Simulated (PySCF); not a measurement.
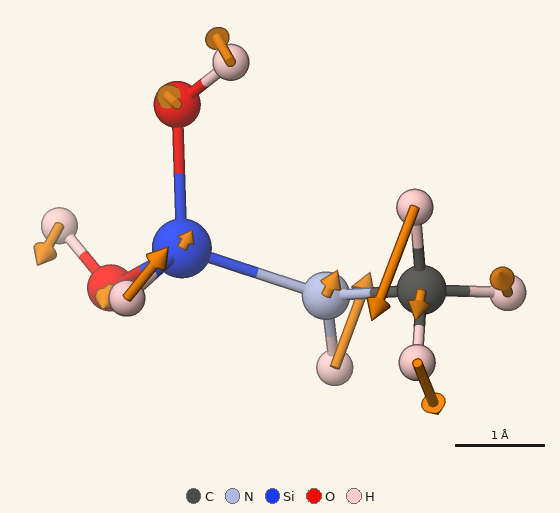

A relaxation of CH$_{7}$NO$_{2}$Si. The starting structure is drawn; orange arrows show the displacements, at their true length. The two geometries are superimposed by the best rigid fit.

Style: ball-and-stick. Shown at a tilt.

The start comes from GFN2-xTB. Its atoms were then displaced at random by about 0.01 Å.

Theory: PBE0-D3(BJ)/def2-SVP geometry optimisation, gas phase in PySCF. 

Q: Which element moves most?

A: Hydrogen: up to 1.48 Å, against 0.63 Å for oxygen.

Q: Describe the change and its energy.

A: The atom that moves furthest after the best rigid fit is an H atom (1.48 Å). By element the largest moves are H 1.48 Å, O 0.63 Å, C 0.37 Å, N 0.34 Å, Si 0.25 Å. Some distances before and after: O–Si 1.589 → 1.657 Å, O–Si 1.624 → 1.666 Å, C–H 1.065 → 1.101 Å, C–N 1.475 → 1.441 Å. Bond angles that change, for instance: N–Si–H 114.6° → 105.2°, N–Si–O 104.5° → 111.4°, O–Si–O 108.8° → 102.6°. Among other motions, groups turn about N–Si by about 70°, C–N by about 20°. The energy falls by 8.86 kcal/mol in 27 geometry steps.

Time and hardware: the PBE0-D3(BJ)/def2-SVP geometry optimisation behind this (12 atoms in its input) took 1.9 min of wall time on one thread of Arm Neoverse V1, with a peak memory of 0.46 GiB. The host was shared with other jobs, which can slow a run.
